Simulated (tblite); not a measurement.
# C2H9AlFN: energy and gradient calculation

System: C2H9AlFN.
Method: GFN2-xTB, U-SCC (tblite 0.8.0).

A bond length was changed on purpose from its optimised value.

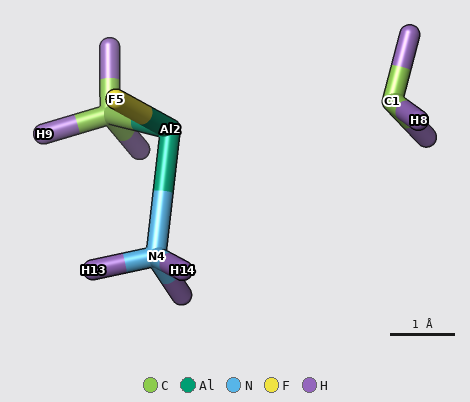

Fig. 1: The structure as given in the input (stick view, seen at a tilt; atoms are numbered from 1 in the order of the input). Sticks mark near contacts. Bond lengths as drawn: Al–C 1.96 Å, Al–F 1.69 Å, Al–N 2.06 Å, C–H 1.10 Å and H–N 1.01 to 1.02 Å.

### Input (run.py)
```python
import json
import numpy as np
from tblite.interface import Calculator
from tblite.interface import symbols_to_numbers

geometry = """
C     -3.162096     1.416573    -0.072122
Al     0.209100     0.390400    -0.366600
C      1.448100     0.560800     1.148500
N      0.046800    -1.647500    -0.592900
F      0.899600     0.619500    -1.888100
H     -3.651096     1.003973     0.817978
H     -3.236596     2.505773     0.014478
H     -3.768396     1.133873    -0.939722
H      2.410100     0.069000     0.966800
H      1.673800     1.612100     1.356600
H      1.037700     0.145600     2.076300
H     -0.334700    -2.132300     0.212200
H      0.965700    -2.032700    -0.787900
H     -0.544100    -1.850100    -1.393200
"""
lines = [l.split() for l in geometry.strip().splitlines()]
symbols = [l[0] for l in lines]
numbers = np.array(symbols_to_numbers(symbols))
positions = np.array([l[1:4] for l in lines], float) / 0.529177210903

tb = Calculator("GFN2-xTB", numbers, positions, charge=0, uhf=0)
tb.set("verbosity", 0)
tb.set("accuracy", 0.1)
tb.add("spin-polarization", 1.0)
result = tb.singlepoint()

print(f"Total energy: {result.get('energy') * 27.211386:.8f} eV")
eps = np.atleast_2d(result.get("orbital-energies")) * 27.211386
occ = np.atleast_2d(result.get("orbital-occupations"))
filled = occ.sum(axis=0) if eps.shape[0] == 1 else occ[0]
homo = np.nonzero(filled > 0.5)[0].max()
print("  MO   occupation   energy/eV")
for i in range(max(0, homo - 4), min(eps.shape[1], homo + 5)):
    print(f"{i + 1:4d} {filled[i]:10.4f} {eps[0, i]:12.4f}")
mu = result.get("dipole") * 2.541746
print(f"dipole: {np.linalg.norm(mu):.4f} D, components " + " ".join(f"{c:.4f}" for c in mu))
q = result.get("charges")
g = result.get("gradient")
print("atom     charge      dE/dx        dE/dy        dE/dz   (Eh/bohr)")
for i, s in enumerate(symbols):
    print(f"{s:<2}{i + 1:<3} {q[i]:9.4f} {g[i, 0]:12.7f} {g[i, 1]:12.7f} {g[i, 2]:12.7f}")
print(f"gradient norm {np.linalg.norm(g):.6f} Eh/bohr")
out = {k: np.asarray(result.get(k)).tolist() for k in ("energy", "gradient", "charges", "dipole", "orbital-energies", "orbital-occupations")}
out.update(symbols=symbols, positions=(positions * 0.529177210903).tolist())
json.dump(out, open("results.json", "w"))
```

Run on 1 thread of Intel Xeon @ 2.50GHz (Skylake/Cascade Lake), 189 GiB of memory available, shared host.

Run as:
```bash
python run.py
```

### Log
```
Total energy: -477.43517845 eV
  MO   occupation   energy/eV
  12     1.0000     -12.4705
  13     1.0000     -10.9702
  14     1.0000     -10.8843
  15     1.0000     -10.8239
  16     1.0000      -7.9806
  17     0.0000      -6.5694
  18     0.0000      -3.3210
  19     0.0000      -2.6517
  20     0.0000      -1.6710
dipole: 7.4001 D, components 2.5982 -6.8175 1.2379
atom     charge      dE/dx        dE/dy        dE/dz   (Eh/bohr)
C 1     -0.1955   -0.0010765   -0.0005536   -0.0007726
Al2      0.3186    0.0280320   -0.0171637    0.0134830
C 3     -0.2128   -0.0036272   -0.0006703   -0.0119346
N 4     -0.3043    0.0035523    0.0027380   -0.0011954
F 5     -0.3119    0.0056659    0.0023128   -0.0048125
H 6     -0.0270   -0.0094824    0.0031389    0.0028352
H 7     -0.0223   -0.0099551    0.0045096    0.0011017
H 8     -0.0242   -0.0100350    0.0034629   -0.0009142
H 9      0.0573   -0.0003982   -0.0007255   -0.0017937
H 10     0.0432    0.0003235    0.0021659    0.0004608
H 11     0.0354   -0.0018623   -0.0012178    0.0014443
H 12     0.2049    0.0014853    0.0009307   -0.0014547
H 13     0.2210   -0.0049952    0.0013288    0.0012385
H 14     0.2176    0.0023728   -0.0002566    0.0023142
gradient norm 0.043645 Eh/bohr
```

### Key numbers

| quantity | value |
| --- | --- |
| outcome | converged |
| total energy | −17.545419 hartree |
| basis functions | 34 |
| largest force | 1.827 eV/Å |
| HOMO | −7.98 eV |
| LUMO | −6.57 eV |
| dipole moment | 7.40 D |
| peak memory | 0.068 GiB |

The tblite run behind this (14 atoms in its input) took 0.25 s (wall time) on one thread of Intel Xeon at 2.5 GHz (Skylake/Cascade Lake). The machine was shared with other jobs, which can slow a run.
